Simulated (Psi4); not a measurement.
# SiH$_{4}$S$_{2}$O: single-point calculation

SiH$_{4}$S$_{2}$O, SMILES O[SiH2]SS, computed with HF/def2-TZVP, RHF (Psi4 1.11).

The geometry comes from this level: PBE0-D4/def2-TZVP.

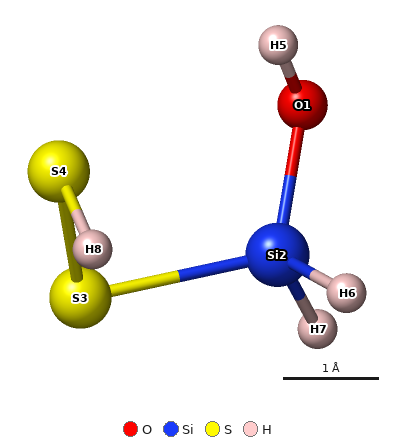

The structure as given in the input (ball-and-stick view, seen at a tilt; atoms are numbered from 1 in the order of the input). Bond lengths as drawn: H–O 0.96 Å, H–S 1.35 Å, H–Si 1.48 Å, O–Si 1.64 Å, S–S 2.07 Å and S–Si 2.15 Å.

### The input (calc.inp)
```
memory 1600 mb

molecule {
  0 1
  O      0.267700     1.142800    -1.342000
  Si     0.928500     0.284000    -0.115400
  S      0.155000    -1.713700     0.018200
  S     -1.811500    -1.128300     0.276200
  H     -0.681500     1.279900    -1.299000
  H      0.669200     0.936800     1.192300
  H      2.374700     0.159000    -0.404700
  H     -1.810000    -1.017500     1.618400
  symmetry c1
}

set {
  basis     def2-TZVP
  reference rhf
  scf_type  df
  guess     huckel
}

e_tot, wfn = energy("hf", return_wfn=True)
```

Launched with:
```bash
psi4 -n 1 calc.inp calc.out
```

### Log
```
Psi4 1.11 release

   => Loading Basis Set <=

    Name: DEF2-TZVP
    Role: ORBITAL
    Keyword: BASIS

         ---------------------------------------------------------
                                   SCF
                              RHF Reference
                        1 Threads,   1525 MiB Core
         ---------------------------------------------------------

  ==> Geometry <==

    Molecular point group: c1
    Full point group: C1

    Geometry (in Angstrom), charge = 0, multiplicity = 1:

       Center              X                  Y                   Z               Mass
    ------------   -----------------  -----------------  -----------------  -----------------
         O            0.465530601181     1.707988905912    -1.215463006716    15.994914619570
         SI           1.126330601181     0.849188905912     0.011136993284    27.976926534650
         S            0.352830601181    -1.148511094088     0.144736993284    31.972071174400
         S           -1.613669398819    -0.563111094088     0.402736993284    31.972071174400
         H           -0.483669398819     1.845088905912    -1.172463006716     1.007825032230
         H            0.867030601181     1.501988905912     1.318836993284     1.007825032230
         H            2.572530601181     0.724188905912    -0.278163006716     1.007825032230
         H           -1.612169398819    -0.452311094088     1.744936993284     1.007825032230

  Running in c1 symmetry.

  Rotational constants: A =      0.18499  B =      0.07580  C =      0.05975 [cm^-1]
  Rotational constants: A =   5545.87035  B =   2272.46714  C =   1791.16680 [MHz]
  Nuclear repulsion =  286.065460086064377

  Charge       = 0
  Multiplicity = 1
  Electrons    = 58
  Nalpha       = 29
  Nbeta        = 29

  ==> Algorithm <==

  SCF Algorithm Type is DF.
  DIIS enabled.
  MOM disabled.
  Fractional occupation disabled.
  Guess Type is HUCKEL.
  Energy threshold   = 1.00e-06
  Density threshold  = 1.00e-06
  Integral threshold = 1.00e-12

  ==> Primary Basis <==

  Basis Set: DEF2-TZVP
    Blend: DEF2-TZVP
    Number of shells: 66
    Number of basis functions: 166
    Number of Cartesian functions: 186
    Spherical Harmonics?: true
    Max angular momentum: 3

   => Loading Basis Set <=

    Name: (DEF2-TZVP AUX)
    Role: JKFIT
    Keyword: DF_BASIS_SCF

  ==> Integral Setup <==

  DFHelper Memory: AOs need 0.112 GiB; user supplied 1.118 GiB.
  SCF_SUBTYPE=INCORE selected. In-core MEM_DF algorithm will be used.
  Using in-core AOs.

  ==> MemDFJK: Density-Fitted J/K Matrices <==

    J tasked:                   Yes
    K tasked:                   Yes
    wK tasked:                   No
    Memory [MiB]:              1144
    Algorithm:                 Core
    Schwarz Cutoff:           1E-12
    Mask sparsity (%):       4.4128
    Fitting Condition:        1E-10

   => Auxiliary Basis Set <=

  Basis Set: (DEF2-TZVP AUX)
    Blend: DEF2-UNIVERSAL-JKFIT
    Number of shells: 163
    Number of basis functions: 533
    Number of Cartesian functions: 638
    Spherical Harmonics?: true
    Max angular momentum: 4

  Minimum eigenvalue in the overlap matrix is 2.5064591231E-03.
  Reciprocal condition number of the overlap matrix is 4.4441227046E-04.
    Using symmetric orthogonalization.

  ==> Pre-Iterations <==

   -------------------------------------------------------
    Irrep   Nso     Nmo     Nalpha   Nbeta   Ndocc  Nsocc
   -------------------------------------------------------
     A        166     166      29      29      29       0
   -------------------------------------------------------
    Total     166     166      29      29      29       0
   -------------------------------------------------------

  ==> Iterations <==

                           Total Energy        Delta E     RMS |[F,P]|

   @DF-RHF iter   1: -1160.24351236501957   -1.16024e+03   1.13696e-02 DIIS/ADIIS
   @DF-RHF iter   2: -1161.23135582082614   -9.87843e-01   2.86027e-03 DIIS/ADIIS
   @DF-RHF iter   3: -1161.32028053443992   -8.89247e-02   9.25029e-04 DIIS/ADIIS
   @DF-RHF iter   4: -1161.33165637586717   -1.13758e-02   2.54948e-04 DIIS/ADIIS
   @DF-RHF iter   5: -1161.33268306972354   -1.02669e-03   7.90783e-05 DIIS
   @DF-RHF iter   6: -1161.33284007333145   -1.57004e-04   2.02280e-05 DIIS
   @DF-RHF iter   7: -1161.33285225925465   -1.21859e-05   5.39710e-06 DIIS
   @DF-RHF iter   8: -1161.33285358523653   -1.32598e-06   1.46618e-06 DIIS
   @DF-RHF iter   9: -1161.33285367657800   -9.13415e-08   4.74066e-07 DIIS
  Energy and wave function converged.

  ==> Post-Iterations <==

    Orbital Energies [Eh]
    ---------------------

    Doubly Occupied:

       1A    -91.993447     2A    -91.971366     3A    -68.818063
       4A    -20.569122     5A     -8.996425     6A     -8.976414
       7A     -6.677547     8A     -6.676659     9A     -6.675834
      10A     -6.657473    11A     -6.656361    12A     -6.655877
      13A     -6.162378    14A     -4.269571    15A     -4.269159
      16A     -4.268605    17A     -1.355395    18A     -1.058244
      19A     -0.883268    20A     -0.756009    21A     -0.650672
      22A     -0.590460    23A     -0.563659    24A     -0.558284
      25A     -0.505370    26A     -0.485889    27A     -0.461304
      28A     -0.385298    29A     -0.374154

    Virtual:

      30A      0.088821    31A      0.124257    32A      0.128612
      33A      0.150137    34A      0.180431    35A      0.196133
      36A      0.216569    37A      0.255835    38A      0.274234
      39A      0.294475    40A      0.310114    41A      0.327583
      42A      0.360542    43A      0.369900    44A      0.387400
      45A      0.391457    46A      0.405839    47A      0.434271
      48A      0.440260    49A      0.450778    50A      0.473432
      51A      0.512009    52A      0.522080    53A      0.545707
      54A      0.571547    55A      0.613411    56A      0.638857
      57A      0.664591    58A      0.686629    59A      0.708096
      60A      0.724456    61A      0.731724    62A      0.759996
      63A      0.779037    64A      0.795871    65A      0.831495
      66A      0.855399    67A      0.882775    68A      0.934478
      69A      0.946537    70A      1.009822    71A      1.129397
      72A      1.147174    73A      1.174953    74A      1.222768
      75A      1.246697    76A      1.271348    77A      1.284264
      78A      1.289597    79A      1.354260    80A      1.384321
      81A      1.429409    82A      1.456179    83A      1.502624
      84A      1.563832    85A      1.599290    86A      1.611110
      87A      1.633255    88A      1.683077    89A      1.706769
      90A      1.736895    91A      1.754723    92A      1.788222
      93A      1.799590    94A      1.804784    95A      1.833916
      96A      1.839549    97A      1.848936    98A      1.858148
      99A      1.878125   100A      1.894737   101A      1.904800
     102A      1.925786   103A      1.987199   104A      2.013467
     105A      2.032902   106A      2.065027   107A      2.098769
     108A      2.105024   109A      2.124611   110A      2.127714
     111A      2.137741   112A      2.163422   113A      2.223464
     114A      2.251068   115A      2.272644   116A      2.297459
     117A      2.331955   118A      2.372265   119A      2.378086
     120A      2.427090   121A      2.455974   122A      2.463101
     123A      2.546634   124A      2.566725   125A      2.603177
     126A      2.610183   127A      2.659709   128A      2.696622
     129A      2.728156   130A      2.764990   131A      2.839890
     132A      2.976362   133A      3.037891   134A      3.095593
     135A      3.164565   136A      3.185902   137A      3.213099
     138A      3.302799   139A      3.470851   140A      3.818431
     141A      4.221145   142A      5.583976   143A      5.593380
     144A      5.637783   145A      5.677627   146A      5.860833
     147A      5.912110   148A      6.683846   149A      6.761795
     150A      6.828713   151A      6.908143   152A      7.026981
     153A      7.098527   154A      7.128444   155A      7.395359
     156A      7.506784   157A      9.544123   158A      9.552691
     159A      9.615856   160A      9.714818   161A      9.819527
     162A     10.023887   163A     11.762142   164A     19.275922
     165A     19.409886   166A     45.050462

    Final Occupation by Irrep:
              A
    DOCC [    29 ]
    NA   [    29 ]
    NB   [    29 ]

  @DF-RHF Final Energy: -1161.33285367657800

   => Energetics <=

    Nuclear Repulsion Energy =            286.0654600860643768
    One-Electron Energy =               -2176.9520240289689355
    Two-Electron Energy =                 729.5537102663266751
    Total Energy =                      -1161.3328536765779972

Computation Completed

Properties will be evaluated at   0.000000,   0.000000,   0.000000 [a0]

Properties computed using the SCF density matrix

 Multipole Moments:

 ------------------------------------------------------------------------------------
     Multipole            Electronic (a.u.)      Nuclear  (a.u.)        Total (a.u.)
 ------------------------------------------------------------------------------------

 L = 1.  Multiply by 2.5417464519 to convert [e a0] to [Debye]
 Dipole X            :         -1.5880387            1.2532189           -0.3348199
 Dipole Y            :         -3.0547220            3.3742128            0.3194908
 Dipole Z            :         -0.9463476            1.5211267            0.5747791
 Magnitude           :                                                    0.7379361

 ------------------------------------------------------------------------------------

	total time  =          2 seconds =       0.03 minutes

    Psi4 run time: 0:00:01.54
```

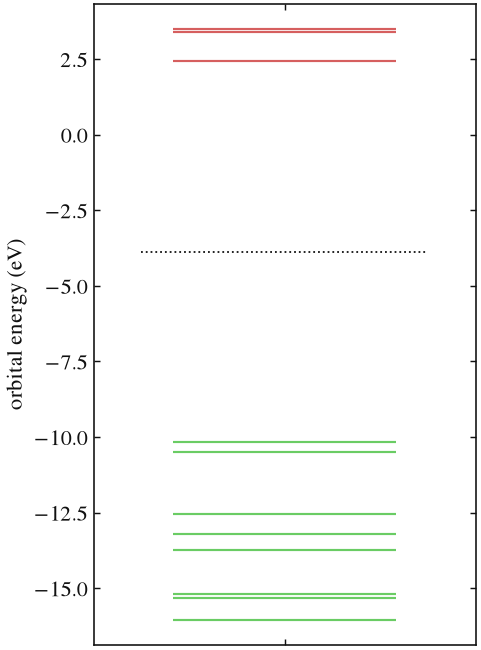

Orbital energies near the frontier; the dotted line parts filled from empty levels, and levels within 0.02 eV of each other stand side by side. Highest filled −10.18 eV, lowest empty 2.42 eV, 12.60 eV apart.

### Key numbers

```json
{"quantity": "outcome", "value": "converged"}
{"quantity": "total energy", "value": "−1161.332854 hartree"}
{"quantity": "basis functions", "value": "166"}
{"quantity": "HOMO", "value": "−10.18 eV"}
{"quantity": "LUMO", "value": "2.42 eV"}
{"quantity": "dipole moment", "value": "1.88 D"}
{"quantity": "hardware", "value": "1 thread of Intel Xeon (Granite Rapids), 16 GiB of memory available, shared host"}
{"quantity": "wall time", "value": "2.4 s"}
{"quantity": "peak memory", "value": "0.32 GiB"}
```
